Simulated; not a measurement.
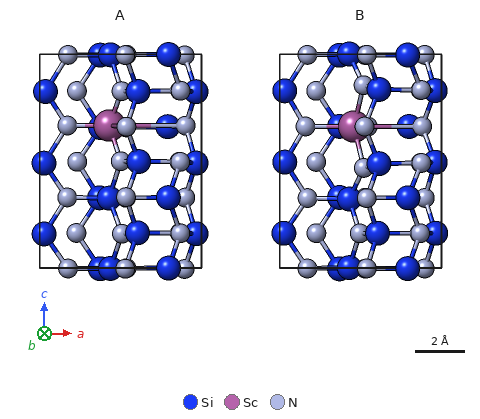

Two geometries of a defect cell of composition Si17ScN24, drawn at one scale. One is the start of a relaxation, the other its converged end. Style: ball-and-stick. Shown: the cell of the calculation (origin shifted), along the b axis.

All numbers below come from an electronic-structure code, DFT, PBEsol, PAW, plane waves. Set-up: plane-wave cutoff 420 eV; k-point mesh 1 × 1 × 1; mesh shifted by (0.25, 0.25, 0.25); collinear spin; atoms relaxed in a fixed cell; force threshold 0.03 eV/Å; at most 80 steps.

**Which geometry has the lower energy?**

Structure B is the relaxed one. The energy falls by 5.123 eV per cell of the calculation in 4 geometry steps. Largest force component: 9.1 eV/Å at the start, 0.015 eV/Å at the end. An N atom moves most: 0.32 Å along [2 0 −3]. By element the largest moves are N 0.32 Å, Sc 0.20 Å, Si 0.17 Å. The lattice vectors keep their values. Some distances before and after: N–Sc 3.125 → 2.795 Å, N–Sc 1.728 → 1.997 Å, N–Sc 1.713 → 1.962 Å, N–Sc 1.749 → 1.992 Å. Among the angles between lasting bonds that change: Si–N–Sc 119.7° → 106.6°, Si–N–Si 122.1° → 134.8°, Si–N–Si 120.8° → 133.1°. Cost: 7 s on 1 × NVIDIA GB200 with 8 threads of Arm Neoverse-V2, peak memory 1.7 GiB.

Limits of the set-up: the periodic images lie only 7.6 Å apart, so the values are limited by the cell's size.
